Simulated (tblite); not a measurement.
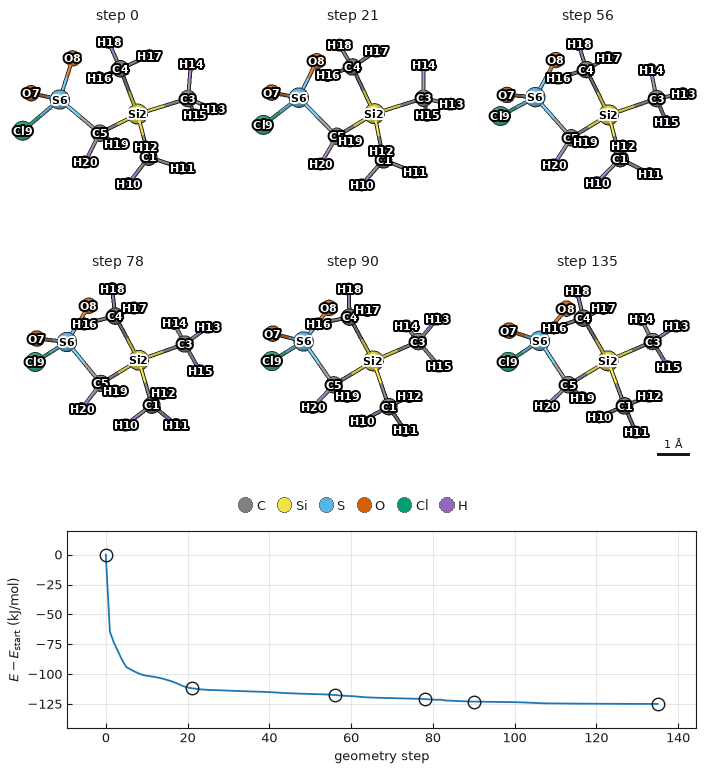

Frames of a relaxation of C4H11ClO2SSi, marked on the history of the run. The picture is a ball-and-stick view, seen at a tilt.

Level of theory: tblite 0.8.0, GFN2-xTB geometry optimisation, gas phase. 

Describe the path.

Over 135 geometry steps the energy falls by 125.0 kJ/mol. The atom that moves furthest after the best rigid fit is H12 (1.16 Å). By element the largest moves are H 1.16 Å, O 0.78 Å, Cl 0.71 Å, S 0.37 Å, C 0.30 Å, Si 0.13 Å. Among the contacts that change: Si2–C5 1.825 → 1.922 Å, S6–O7 1.521 → 1.426 Å, C1–Si2 1.859 → 1.907 Å, Si2–C3 1.856 → 1.903 Å. Among the angles between lasting bonds that change: Si2–C5–S6 116.9° → 101.6°, O7–S6–O8 108.2° → 118.6°, Si2–C5–H20 107.6° → 116.1°. Among other motions, groups turn about C1–Si2 by about 55°, Si2–C3 by about 40°, Si2–C4 by about 25°. The run took 1.3 s on 1 thread of Arm Neoverse V2, on a shared host. From step 0 to 21: O8 moves most (0.33 Å), energy −111.8 kJ/mol. From step 21 to 56: H14 moves most (0.45 Å), energy −5.68 kJ/mol. From step 56 to 78: H atoms move most (0.45 Å), energy −3.42 kJ/mol. From step 78 to 90: H12 moves most (0.42 Å), energy −2.07 kJ/mol. From step 90 to 135: H15 moves most (0.28 Å), energy −1.98 kJ/mol.
